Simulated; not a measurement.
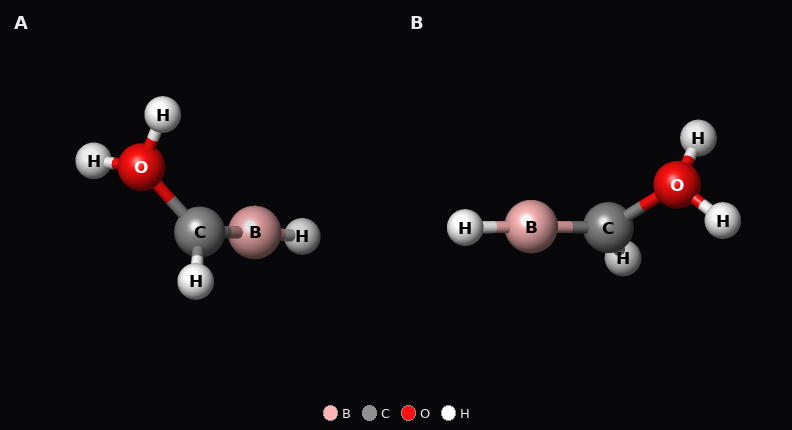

2 stationary structures of one formula. State: charge +1, singlet. Geometries: PBE-D4/def2-SVP. Electronic energies: PBE-D4/def2-SVP, without zero-point energy. No frequency run is at hand to confirm each as a minimum.

**Which is lowest in energy, and by how much?**

B is lowest (Cs); A lies 0.078 eV above it (Cs).

Cost: of two timed runs behind this (inputs of 7 atoms), the shorter needed 9 s of wall time and the longer 19 s, on 2 threads of Arm Neoverse V1. The hosts were shared, so the times are rough. The program was a development build.
